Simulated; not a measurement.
# Relaxation around a Cd interstitial in CdTe

A Cd interstitial in CdTe, a crystal with space group F4̄3m: neutral, in a supercell of 55 atoms whose total spin moment was set to 2 μB. The atoms were relaxed with r²SCAN.

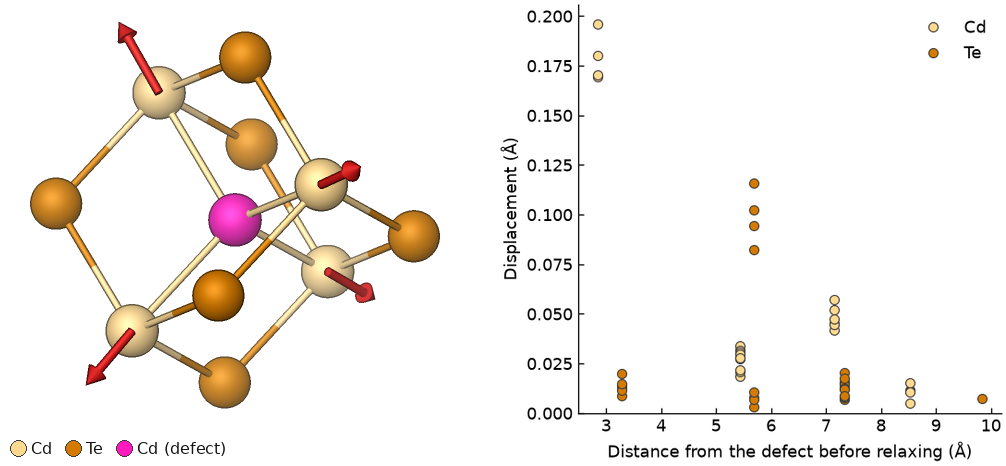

Left: the surroundings of the defect before relaxing, with arrows 8 times as long as the displacements. Right: how far each other atom moves.

The nearest neighbours of the Cd atom are four Cd. Their distance from it grows from 2.84 to 3.02 Å on average. The largest displacement of another atom is 0.20 Å; beyond 7.0 Å, half the shortest distance between a defect and its periodic image, no atom moves by more than 0.06 Å.

The run (relaxation of atoms, r2SCAN, spin-polarised, Cd28Te27, 55 atoms, k-mesh 1×1×1, cutoff 500 eV) took 19 s on 1 × NVIDIA H100 80GB HBM3 with 10 threads of AMD EPYC 7R13 (Zen 3), shared host.
